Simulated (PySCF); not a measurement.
# C₈H₈F₂O: what the fields show

```xyz
19

C     3.4273   -0.3903   -0.6630
C     2.2310    0.1396   -0.3656
C     0.9321   -0.5387   -0.2492
C    -0.0026    0.3894    0.0632
C    -1.4585    0.2008    0.2863
O    -1.7990   -1.1341    0.1050
C    -3.1513   -1.3916    0.3184
C     0.6573    1.6995    0.1597
F    -0.0044    2.8082    0.4502
C     1.9755    1.5573   -0.0910
F     2.9175    2.4851   -0.1022
H     4.3197    0.2382   -0.7174
H     3.5379   -1.4593   -0.8576
H     0.7566   -1.6020   -0.3949
H    -2.0258    0.8621   -0.4058
H    -1.7211    0.5500    1.3099
H    -3.4623   -1.1443    1.3530
H    -3.3210   -2.4636    0.1492
H    -3.7975   -0.8188   -0.3763
```

Geometry: PBE0-D3(BJ)/def2-SVP.

Level of theory: PBE0/pcSseg-1, SCF density, gas phase, non-relativistic in PySCF 2.14.0.

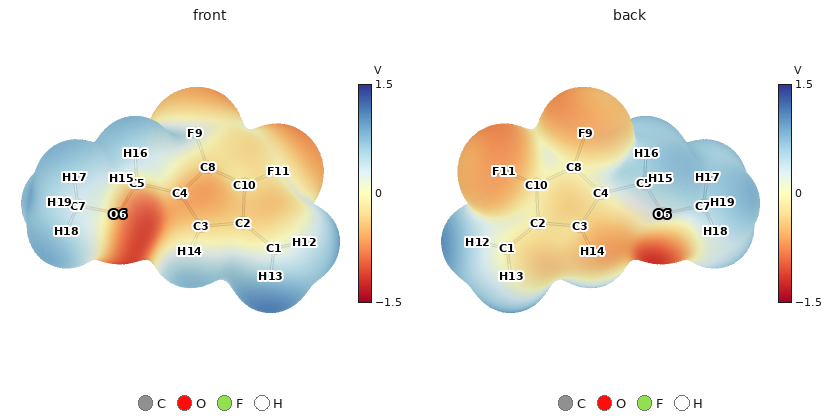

Figure 1. The molecular electrostatic potential painted on the density surface at 0.002 e/bohr³, seen from the front and from behind; the colour scale runs from red (negative) to blue (positive).

**Where is the surface potential most negative and most positive?**

The most negative region (about −1.2 V) lies over O6, the most positive (about +1.1 V) over H13. O6 is a likely acceptor of a hydrogen bond.

**How polar is the molecule by this calculation?**

Its dipole moment is 2.09 D.

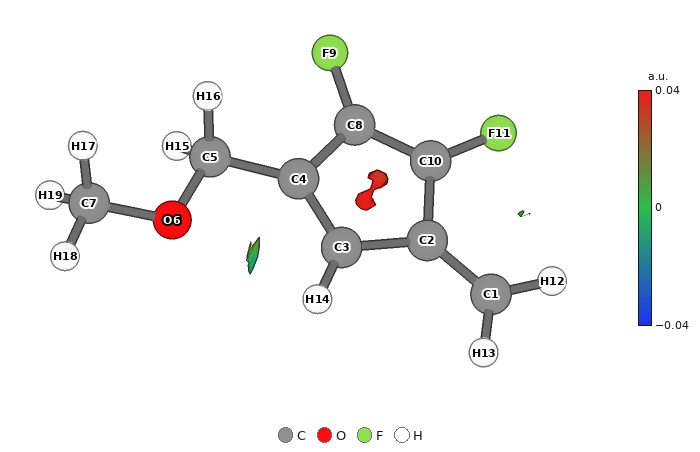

Figure 2. Non-covalent interaction (NCI) plot: the surface where the reduced density gradient is 0.5, for densities under 0.05 a.u., coloured by sign(λ₂)ρ; seen at a tilt.

**Identify the weak interactions.**

- Between C3 and H14 on one side and O6 and C5 on the other: a weak contact (green)
- Inside the ring or cage of C2, C3, C4, C8 and C10: steric crowding (red)

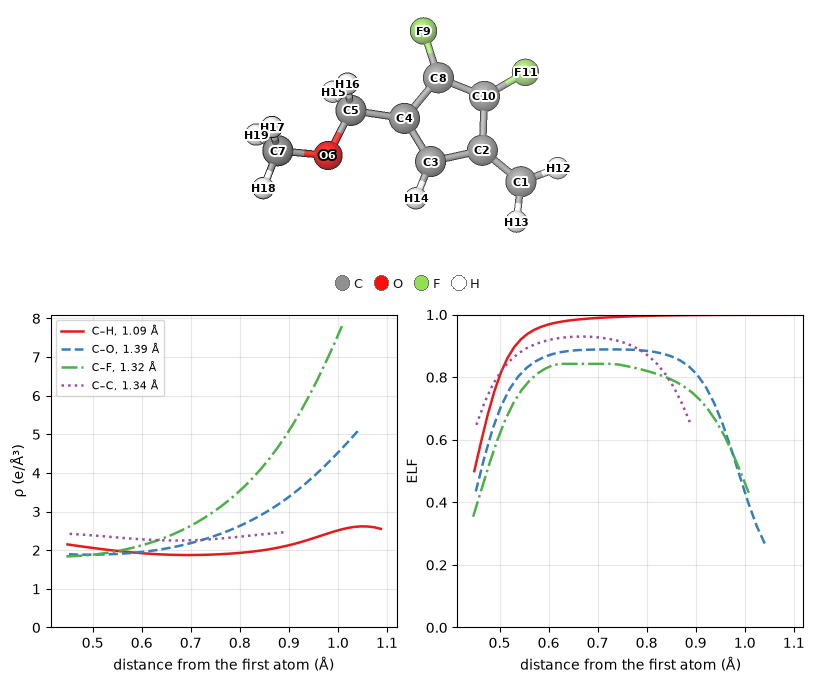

Figure 3. Total electron density and electron localisation function along straight lines between neighbouring atoms. The curves leave out the atomic cores. The structure is drawn too.

**What kind of bonding do the profiles show?**

C–H (1.09 Å): ρ is about 2 e/Å³ halfway; the ELF climbs to about 1 towards the hydrogen, as it does in any bond to H (an ordinary covalent bond to hydrogen).
C–O (1.39 Å): ρ is about 2.2 e/Å³ halfway, with its minimum of 1.9 e/Å³ about 0.5 Å from C; the ELF peaks at about 0.90 between the atoms, as expected for a polar covalent bond.
C–F (1.32 Å): ρ at the midpoint is about 2.4 e/Å³; the ELF peaks at about 0.85 between the atoms: a shared but strongly polarised pair.
C–C (1.34 Å): ρ is about 2.3 e/Å³ halfway; the ELF peaks at about 0.95 between the atoms (a short, multiple covalent bond).

The PBE0/pcSseg-1 NMR shielding run behind this (19 atoms in its input) took 28 s of wall time on 2 threads of Intel Xeon 6975P-C, with a peak memory of 1.8 GiB. The host was shared, so the time is rough.
